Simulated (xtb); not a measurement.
# Run report: C3H11AsGe, frequency calculation (part 1 of 2)

- system: C3H11AsGe, SMILES CC[AsH][GeH2][CH3]
- method: GFN2-xTB (xtb 6.7.1)

The geometry was optimised with GFN2-xTB.

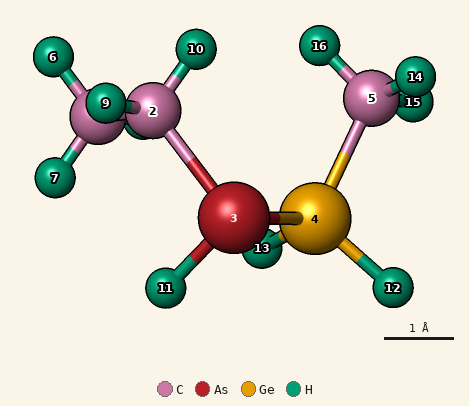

Figure 1. The structure (ball-and-stick view, seen at a tilt; atoms are numbered from 1 in the order of the input). Sticks mark near contacts. Bond lengths as drawn: As–C 2.00 Å, As–Ge 2.41 Å, As–H 1.51 Å, C–C 1.52 Å, C–Ge 1.98 Å, C–H 1.09 Å and Ge–H 1.52 Å.

## Input (start.xyz)
```
16

C     -0.70682    -1.83680     0.22808
C      0.78945    -1.56855     0.21010
As     1.43246    -0.39507    -1.27017
Ge    -0.07066     1.44583    -0.88219
C      0.01727     2.11096     0.98166
H     -0.96802    -2.51774     1.03849
H     -1.02635    -2.28754    -0.71144
H     -1.26722    -0.91225     0.36830
H      1.33013    -2.51770     0.13553
H      1.09977    -1.10589     1.15225
H      0.52170    -1.00003    -2.30897
H      0.26918     2.63202    -1.76800
H     -1.54201     1.22939    -1.21159
H      1.04253     2.36761     1.23902
H     -0.59514     2.99786     1.11168
H     -0.32630     1.35790     1.68725
```

## File .CHRG
```
0
```

## File .UHF
```
0
```

## File xcontrol
```
$hess
   step=0.002
$end
```

Run on 1 thread of Intel Xeon @ 2.50GHz (Skylake/Cascade Lake), 189 GiB of memory available, shared host.

Launched with:
```bash
xtb --input xcontrol --hess --gfn 2 -- start.xyz | tee xtb.out
```

## Log
```
* xtb version 6.7.1
   ID    Z sym.   atoms
    1    6 C      1, 2, 5
    2   33 As     3
    3   32 Ge     4
    4    1 H      6-16

           -------------------------------------------------
          |                Calculation Setup                |
           -------------------------------------------------

          program call               : xtb --input xcontrol --hess --gfn 2 -- start.xyz
          coordinate file            : start.xyz
          omp threads                :                     1

           -------------------------------------------------
          |                 G F N 2 - x T B                 |
           -------------------------------------------------

      * Hamiltonian:
        H0-scaling (s, p, d)           1.850000    2.230000    2.230000
        zeta-weighting                 0.500000
      * Dispersion:
        s8                             2.700000
        a1                             0.520000
        a2                             5.000000
        s9                             5.000000
      * Repulsion:
        kExp                           1.500000    1.000000
        rExp                           1.000000
      * Coulomb:
        alpha                          2.000000
        third order                    shell-resolved
        anisotropic                    true
        a3                             3.000000
        a5                             4.000000
        cn-shift                       1.200000
        cn-exp                         4.000000
        max-rad                        5.000000

          ...................................................
          :                      SETUP                      :
          :.................................................:
          :  # basis functions                  43          :
          :  # atomic orbitals                  41          :
          :  # shells                           23          :
          :  # electrons                        32          :
          :  max. iterations                   250          :
          :  Hamiltonian                  GFN2-xTB          :
          :  restarted?                      false          :
          :  GBSA solvation                  false          :
          :  PC potential                    false          :
          :  electronic temp.          300.0000000     K    :
          :  accuracy                    1.0000000          :
          :  -> integral cutoff          0.2500000E+02      :
          :  -> integral neglect         0.1000000E-07      :
          :  -> SCF convergence          0.1000000E-05 Eh   :
          :  -> wf. convergence          0.1000000E-03 e    :
          :  Broyden damping             0.4000000          :
          :  net charge                          0          :
          :  unpaired electrons                  0          :
          ...................................................

 iter      E             dE          RMSdq      gap      omega  full diag
   1    -16.3829323 -0.163829E+02  0.517E+00    5.33       0.0  T
   2    -16.3939094 -0.109771E-01  0.666E+00    5.21       1.0  T
   3    -16.4876651 -0.937558E-01  0.322E+00    5.38       1.0  T
   4    -16.4625476  0.251176E-01  0.310E+00    5.37       1.0  T
   5    -16.4893605 -0.268129E-01  0.961E-01    5.43       1.0  T
   6    -16.4916795 -0.231902E-02  0.345E-01    5.45       1.0  T
   7    -16.4917341 -0.545963E-04  0.177E-01    5.44       1.0  T
   8    -16.4918423 -0.108234E-03  0.294E-02    5.44       1.0  T
   9    -16.4918446 -0.226205E-05  0.849E-03    5.44       2.9  T
  10    -16.4918445  0.855429E-07  0.659E-03    5.44       3.8  T
  11    -16.4918446 -0.107615E-06  0.877E-04    5.44      28.5  T
  12    -16.4918446 -0.637456E-09  0.804E-04    5.44      31.1  T

   *** convergence criteria satisfied after 12 iterations ***

         #    Occupation            Energy/Eh            Energy/eV
      -------------------------------------------------------------
         1        2.0000           -0.6184895             -16.8300
       ...           ...                  ...                  ...
        10        2.0000           -0.4682218             -12.7410
        11        2.0000           -0.4465678             -12.1517
        12        2.0000           -0.4319834             -11.7549
        13        2.0000           -0.4215654             -11.4714
        14        2.0000           -0.4122211             -11.2171
        15        2.0000           -0.4010138             -10.9121
        16        2.0000           -0.3742273             -10.1832 (HOMO)
        17                         -0.1741606              -4.7392 (LUMO)
        18                         -0.1649156              -4.4876
        19                         -0.1013171              -2.7570
        20                         -0.0686081              -1.8669
        21                         -0.0291151              -0.7923
       ...                                ...                  ...
        41                          1.3982841              38.0492
      -------------------------------------------------------------
                  HL-Gap            0.2000668 Eh            5.4441 eV
             Fermi-level           -0.2741939 Eh           -7.4612 eV

 SCC (total)                   0 d,  0 h,  0 min,  0.070 sec
 SCC setup                      ...        0 min,  0.000 sec (  0.242%)
 Dispersion                     ...        0 min,  0.000 sec (  0.243%)
 classical contributions        ...        0 min,  0.000 sec (  0.068%)
 integral evaluation            ...        0 min,  0.006 sec (  8.695%)
 iterations                     ...        0 min,  0.050 sec ( 71.573%)
 molecular gradient             ...        0 min,  0.013 sec ( 18.798%)
 printout                       ...        0 min,  0.000 sec (  0.340%)

         :::::::::::::::::::::::::::::::::::::::::::::::::::::
         ::                     SUMMARY                     ::
         :::::::::::::::::::::::::::::::::::::::::::::::::::::
         :: total energy             -16.313415776790 Eh    ::
         :: gradient norm              0.000044103589 Eh/a0 ::
         :: HOMO-LUMO gap              5.444093451938 eV    ::
         ::.................................................::
         :: SCC energy               -16.491799306444 Eh    ::
         :: -> isotropic ES           -0.000000828679 Eh    ::
         :: -> anisotropic ES          0.002910755204 Eh    ::
         :: -> anisotropic XC          0.007510112375 Eh    ::
         :: -> dispersion             -0.011267535501 Eh    ::
         :: repulsion energy           0.178383529654 Eh    ::
         :: add. restraining           0.000000000000 Eh    ::
         :: total charge               0.000000000000 e     ::
         :::::::::::::::::::::::::::::::::::::::::::::::::::::

           -------------------------------------------------
          |                Numerical Hessian                |
           -------------------------------------------------
step length          :   0.00200
SCC accuracy         :   0.30000
Hessian scale factor :   1.00000
frozen atoms in %    :   0.00000    0
RMS gradient         :   0.00004
estimated CPU  time      0.04 min

writing file <hessian>.

 projected vibrational frequencies (cm⁻¹)
eigval :       -0.00    -0.00    -0.00    -0.00     0.00     0.00
eigval :       44.17    71.59   101.53   117.13   145.73   237.66
eigval :      244.27   278.50   358.62   523.93   562.84   571.72
eigval :      613.17   660.56   667.31   780.41   802.52   821.59
eigval :      876.94   987.61  1010.35  1071.52  1233.52  1260.51
eigval :     1328.83  1412.47  1463.66  1470.62  1473.54  1490.44
eigval :     1498.48  1809.04  1863.44  1889.48  2912.95  2933.78
eigval :     2993.71  2996.85  3002.01  3005.04  3006.17  3027.05
           -------------------------------------------------
          |                Property Printout                |
           -------------------------------------------------

    * Orbital Energies and Occupations

         #    Occupation            Energy/Eh            Energy/eV
      -------------------------------------------------------------
         1        2.0000           -0.6184899             -16.8300
       ...           ...                  ...                  ...
         4        2.0000           -0.5682967             -15.4641
         5        2.0000           -0.5601521             -15.2425
         6        2.0000           -0.5058064             -13.7637
         7        2.0000           -0.4906488             -13.3512
         8        2.0000           -0.4723844             -12.8542
         9        2.0000           -0.4708436             -12.8123
        10        2.0000           -0.4682205             -12.7409
        11        2.0000           -0.4465668             -12.1517
        12        2.0000           -0.4319842             -11.7549
        13        2.0000           -0.4215650             -11.4714
        14        2.0000           -0.4122202             -11.2171
        15        2.0000           -0.4010149             -10.9122
        16        2.0000           -0.3742297             -10.1833 (HOMO)
        17                         -0.1741622              -4.7392 (LUMO)
        18                         -0.1649180              -4.4876
        19                         -0.1013171              -2.7570
        20                         -0.0686081              -1.8669
        21                         -0.0291146              -0.7922
        22                          0.0339755               0.9245
        23                          0.0424376               1.1548
        24                          0.0853206               2.3217
        25                          0.0966555               2.6301
        26                          0.1335447               3.6339
        27                          0.1676433               4.5618
       ...                                ...                  ...
        41                          1.3982849              38.0493
      -------------------------------------------------------------
                  HL-Gap            0.2000675 Eh            5.4441 eV
             Fermi-level           -0.2741959 Eh           -7.4613 eV

     #   Z          covCN         q      C6AA      α(0)
     1   6 C        3.777    -0.094    22.321     6.731
     2   6 C        3.740    -0.088    22.269     6.733
     3  33 As       2.853     0.096   211.543    26.657
     4  32 Ge       3.688     0.106   169.789    23.399
     5   6 C        3.660    -0.148    23.680     6.983
     6   1 H        0.924     0.030     2.593     2.518
     7   1 H        0.925     0.037     2.485     2.465
     8   1 H        0.925     0.043     2.414     2.430
     9   1 H        0.925     0.032     2.560     2.502
    10   1 H        0.925     0.031     2.577     2.511
    11   1 H        0.971    -0.036     3.754     3.028
    12   1 H        0.933    -0.058     4.300     3.242
    13   1 H        0.932    -0.049     4.058     3.150
    14   1 H        0.925     0.033     2.546     2.495
    15   1 H        0.925     0.035     2.517     2.481
    16   1 H        0.925     0.032     2.558     2.501

 Mol. C6AA /au·bohr⁶  :       3642.638464
 Mol. C8AA /au·bohr⁸  :     154488.207061
 Mol. α(0) /au        :         99.826041

Wiberg/Mayer (AO) data.
largest (>0.10) Wiberg bond orders for each atom

 ---------------------------------------------------------------------------
     #   Z sym  total        # sym  WBO       # sym  WBO       # sym  WBO
```
